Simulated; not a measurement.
Run report: BCl2, geometry relaxation

The run: geometry relaxation of BCl2, multiplicity 2. Method and program: B3LYP/def2-SVP, UKS.

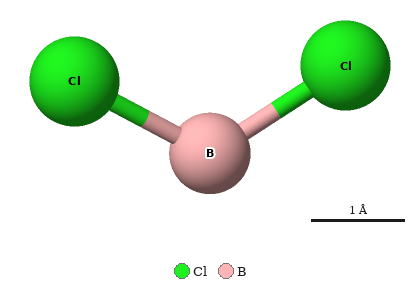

Fig. 1: The input geometry (ball-and-stick view, seen at a tilt). Bond lengths as drawn: B–Cl 1.74 Å.

Input
```yaml
crystal:
  periodic: [false, false, false]
  atoms:
    - symbol: Cl
      position_ang: [1.749500, -1.428200, 1.208700]
    - symbol: B
      position_ang: [0.206400, -1.021900, 0.511500]
    - symbol: Cl
      position_ang: [-1.082400, -2.191800, 0.604700]
basis:
  gaussian:
    orbitals: def2-SVP
magnetization:
  spin_polarized: true
  initial_magnetization: 1
hamiltonian:
  xc: {name: B3LYP}
relax: {}
```

Hardware: 1 thread of Intel Xeon @ 2.50GHz (Skylake/Cascade Lake), 12 GiB of memory available, shared host.

Launch command:
```bash
dft run run.yaml --threads 1 --pin off --max-ram 3480MiB --events-out events.jsonl --progress --plain --runs-dir runs
```

Log
```
The last accepted step is kept in runs//last_step.txt (removed where the run ends without a failure and the disk answers)
Functional definition: B3LYP
  name "B3LYP"
  parameter a0 = 0.2
  parameter ax = 0.72
  parameter ac = 0.81
  exchange = (1 - a0 - ax)*slater_x + ax*b88_x + a0*exact_x
  correlation = (1 - ac)*vwn_rpa_c + ac*lyp_c
505 factors; integrals over basis functions are off by at most 2.7e-4 eV
mean field evaluation 1: about -25713.6698 eV, gradient 6.0e0 eV
mean field evaluation 2: about -25713.8503 eV, gradient 4.4e0 eV
mean field evaluation 4: about -25713.9611 eV, gradient 6.2e-1 eV
mean field evaluation 8: about -25713.9954 eV, gradient 1.4e-2 eV
mean field evaluation 16: about -25713.9955 eV, gradient 5.1e-5 eV
mean field -25713.99545082 eV, -944.9719032454 hartree, gradient 5.1e-5 eV, S^2 0.752266; 0 other end points of the search recorded, 0 dependent functions left out
the calculation of the forces begins
reference -25713.99563281 eV, -944.9719099336 hartree; 20, 19 occupied and 30, 31 virtual orbitals, 505 factors
relax step   1: F+E_penalty+E_count = -25713.99545082 eV  Δ(F+E_penalty+E_count) = +0.000e0 eV  max|allowed force component| = 5.672e-1 eV/Å  Δτ_max = 0.0000 Å  (28 SCF iters, accepted)
these checks for a lower state are left out or cut short: starts, cluster_reference, orbital_swaps, neighbouring_geometries, increment
505 factors; integrals over basis functions are off by at most 2.9e-4 eV
mean field -25714.03111093 eV, -944.9732137305 hartree, gradient 1.9e-5 eV, S^2 0.752239; 0 other end points of the search recorded, 0 dependent functions left out
the calculation of the forces begins
reference -25714.03129303 eV, -944.9732204226 hartree; 20, 19 occupied and 30, 31 virtual orbitals, 505 factors
relax step   2: F+E_penalty+E_count = -25714.03111093 eV  Δ(F+E_penalty+E_count) = -3.566e-2 eV  max|allowed force component| = 2.038e-1 eV/Å  Δτ_max = 0.0528 Å  (32 SCF iters, accepted)
these checks for a lower state are left out or cut short: starts, cluster_reference, orbital_swaps, neighbouring_geometries, increment
505 factors; integrals over basis functions are off by at most 2.9e-4 eV
mean field -25714.03238647 eV, -944.9732606055 hartree, gradient 2.1e-5 eV, S^2 0.752225; 0 other end points of the search recorded, 0 dependent functions left out
the calculation of the forces begins
reference -25714.03256839 eV, -944.9732672911 hartree; 20, 19 occupied and 30, 31 virtual orbitals, 505 factors
relax step   3: F+E_penalty+E_count = -25714.03238647 eV  Δ(F+E_penalty+E_count) = -1.276e-3 eV  max|allowed force component| = 1.065e-1 eV/Å  Δτ_max = 0.0056 Å  (25 SCF iters, accepted)
these checks for a lower state are left out or cut short: starts, cluster_reference, orbital_swaps, neighbouring_geometries, increment
505 factors; integrals over basis functions are off by at most 3.0e-4 eV
mean field evaluation 32: about -25714.0024 eV, gradient 2.3e-1 eV
mean field -25714.03298889 eV, -944.9732827443 hartree, gradient 2.7e-5 eV, S^2 0.752209; 0 other end points of the search recorded, 0 dependent functions left out
the calculation of the forces begins
reference -25714.03317068 eV, -944.9732894249 hartree; 20, 19 occupied and 30, 31 virtual orbitals, 505 factors
relax step   4: F+E_penalty+E_count = -25714.03298889 eV  Δ(F+E_penalty+E_count) = -6.024e-4 eV  max|allowed force component| = 1.451e-3 eV/Å  Δτ_max = 0.0034 Å  (27 SCF iters, accepted)
```

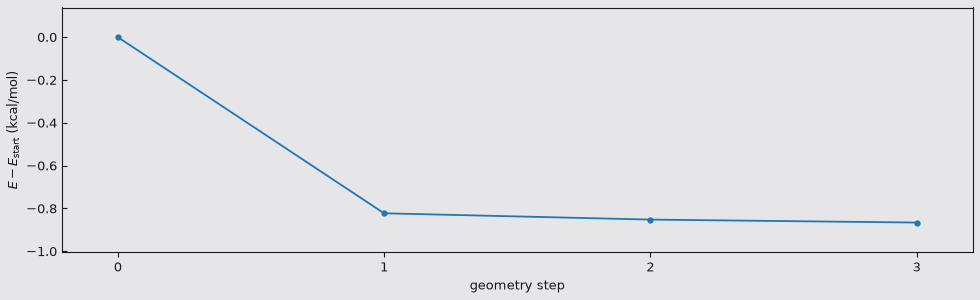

Fig. 2: Progress of the relaxation, step by step (the first geometry is step 0 here and step 1 in the log).

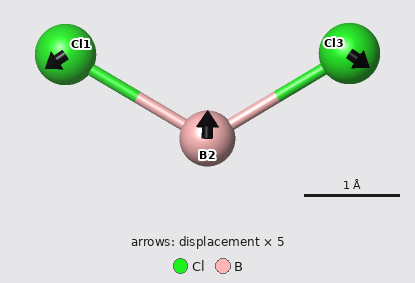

Fig. 3: The starting structure with the displacements as black arrows, magnified 5 times (ball-and-stick view, seen on its broad side). The two geometries are laid on each other by the best rigid fit. B2 moves most after the best rigid fit: 0.061 Å. Largest moves by element: B 0.061 Å, Cl 0.053 Å. Among the contacts that change: B2–Cl3 1.743 → 1.736 Å. Among the angles that change: Cl1–B2–Cl3 118.5° → 125.1°. The energy falls by 0.87 kcal/mol in 3 geometry steps. The largest force component goes from 0.57 to 0.0015 eV/Å. (Atoms are counted from 1 in the order of the input.)

```
505 factors; integrals over basis functions are off by at most 3.0e-4 eV
mean field -25714.03298889 eV, -944.9732827443 hartree, gradient 2.7e-5 eV, S^2 0.752209; 1 other end points of the search recorded, 0 dependent functions left out
the calculation of the forces begins
reference -25714.03317068 eV, -944.9732894249 hartree; 20, 19 occupied and 30, 31 virtual orbitals, 505 factors
Total energy: -25714.03317068 eV, -944.9732894249 hartree
Atom 0 at     1.786810    -1.390310     1.204202 Å, force    -0.001064    -0.000581    -0.000095 eV/Å
Atom 1 at     0.214534    -1.075642     0.538270 Å, force    -0.000386     0.000323    -0.000274 eV/Å
Atom 2 at    -1.127844    -2.175948     0.582428 Å, force     0.001451     0.000258     0.000369 eV/Å
Dipole moment:     0.014125    -0.086814     0.043573 e Å
```

Trajectory as extended XYZ (Å, eV, eV/Å), 4 frames, from step=1 to step=4
```
3
Properties=species:S:1:pos:R:3:forces:R:3 step=1 energy=-25713.99545
Cl    1.7495   -1.4282    1.2087    0.1810   0.3328  -0.0885
B     0.2064   -1.0219    0.5115    0.0626  -0.5672   0.2747
Cl   -1.0824   -2.1918    0.6047   -0.2435   0.2344  -0.1862
3
Properties=species:S:1:pos:R:3:forces:R:3 step=2 energy=-25714.03111
Cl    1.7894   -1.3937    1.2066   -0.1553   0.0575  -0.0776
B     0.2136   -1.0676    0.5344    0.0147  -0.2038   0.0961
Cl   -1.1295   -2.1806    0.5840    0.1406   0.1463  -0.0185
3
Properties=species:S:1:pos:R:3:forces:R:3 step=3 energy=-25714.03239
Cl    1.7896   -1.3911    1.2055   -0.1013   0.0239  -0.0445
B     0.2143   -1.0726    0.5368    0.0056  -0.1065   0.0496
Cl   -1.1304   -2.1783    0.5826    0.0956   0.0826  -0.0051
3
Properties=species:S:1:pos:R:3:forces:R:3 step=4 energy=-25714.03299
Cl    1.7868   -1.3903    1.2042   -0.0011  -0.0006  -0.0001
B     0.2145   -1.0756    0.5383   -0.0004   0.0003  -0.0003
Cl   -1.1278   -2.1759    0.5824    0.0015   0.0003   0.0004
```

Summary

```json
{"quantity": "outcome", "value": "converged"}
{"quantity": "total energy", "value": "−944.973289 hartree"}
{"quantity": "basis functions", "value": "50"}
{"quantity": "largest force", "value": "0.002 eV/Å"}
{"quantity": "⟨S²⟩", "value": "0.752"}
{"quantity": "SCF solution under orbital rotations", "value": "stable"}
{"quantity": "dipole moment", "value": "0.47 D"}
{"quantity": "wall time", "value": "13 s"}
{"quantity": "peak memory", "value": "0.13 GiB"}
```
